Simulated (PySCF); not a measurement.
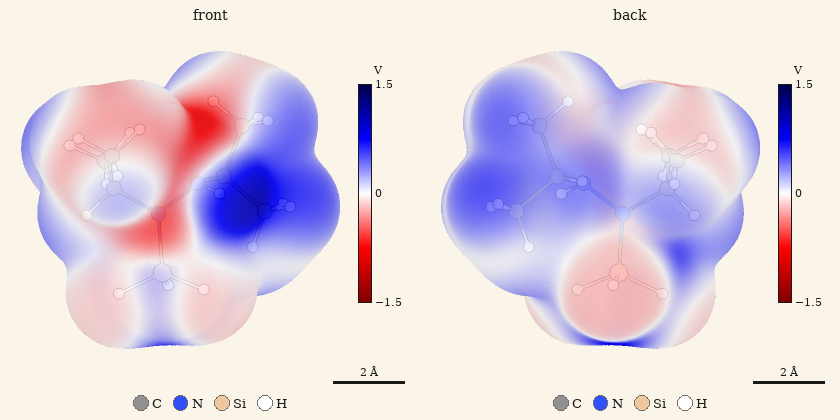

Figure. C$_{6}$H$_{18}$N$_{2}$Si (SMILES CC(C)NN([SiH3])C(C)C). The electrostatic potential painted on the density surface at 0.001 e/bohr³, seen from the front and from behind; red is negative and blue positive.

Geometry: GFN2-xTB.

These are results of PBE0/pcSseg-1, SCF density, gas phase, non-relativistic (PySCF 2.14.0), not measurements.

```xyz
27

C     2.3526    1.0847    0.4957
C     1.5053   -0.0141   -0.1510
C     2.3707   -1.2446   -0.4313
N     0.3707   -0.2771    0.7302
N    -0.8529   -0.6304    0.1222
Si   -1.0796   -2.0698   -0.7901
C    -1.8288    0.4470    0.1547
C    -1.4441    1.6112   -0.7597
C    -2.0376    0.9317    1.5883
H     3.1462    1.4000   -0.1769
H     1.7328    1.9438    0.7364
H     2.7992    0.7174    1.4167
H     1.0952    0.3573   -1.0954
H     3.1986   -0.9812   -1.0856
H     2.7793   -1.6340    0.5004
H     1.7880   -2.0278   -0.9099
H     0.6193   -0.9816    1.4194
H    -0.3801   -3.1282   -0.0544
H    -0.5555   -2.0245   -2.1683
H    -2.5205   -2.2993   -0.8336
H    -2.7643    0.0147   -0.2141
H    -0.5409    2.0928   -0.3955
H    -1.2710    1.2518   -1.7718
H    -2.2452    2.3458   -0.7852
H    -2.8050    1.7009    1.6163
H    -1.1077    1.3379    1.9759
H    -2.3445    0.1020    2.2198
```

**Where is the surface potential most negative and most positive?**

The most negative region (about −0.8 V) lies over C1, N4 and H26, the most positive (about +1.0 V) over H17.

**What dipole moment does the calculation give?**

Its dipole moment is 0.63 D.

The PBE0/pcSseg-1 NMR shielding run behind this (27 atoms in its input) took 3.6 min on one thread (processor not recorded).
